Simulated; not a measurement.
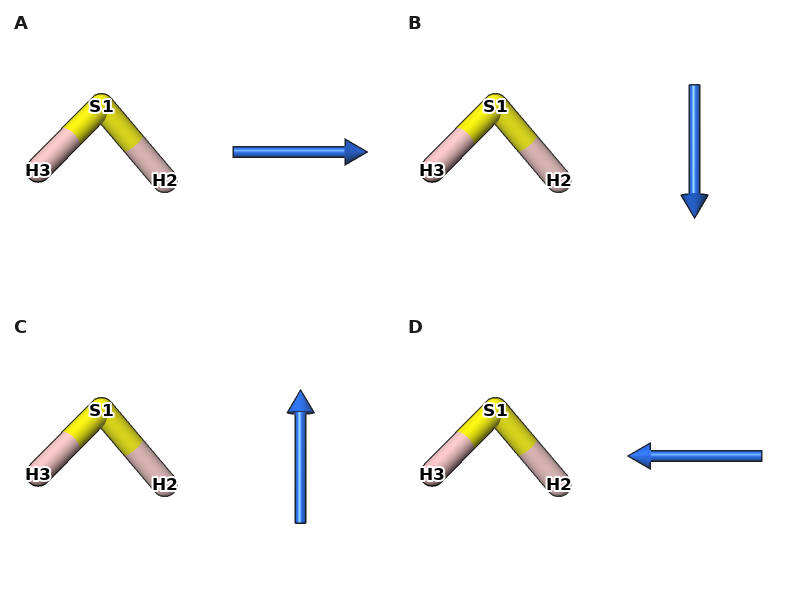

The same molecule four times, each with an arrow. The computed structure is the end point of a PBE0-D4/def2-TZVP optimisation. Level of theory: RKS PBE0-D4/def2-TZVP.

**Which arrow points along the dipole moment, from the negative to the positive end?**

B. The dipole moment is 1.16 D; it points from the side of S1 to the side of H2, H3 (the outermost atoms at the two ends).

The PBE0-D4/def2-TZVP relaxation behind this (3 atoms in its input) took 1.1 s on 2 threads of Arm Neoverse V1. The host was shared, and the program was a development build.
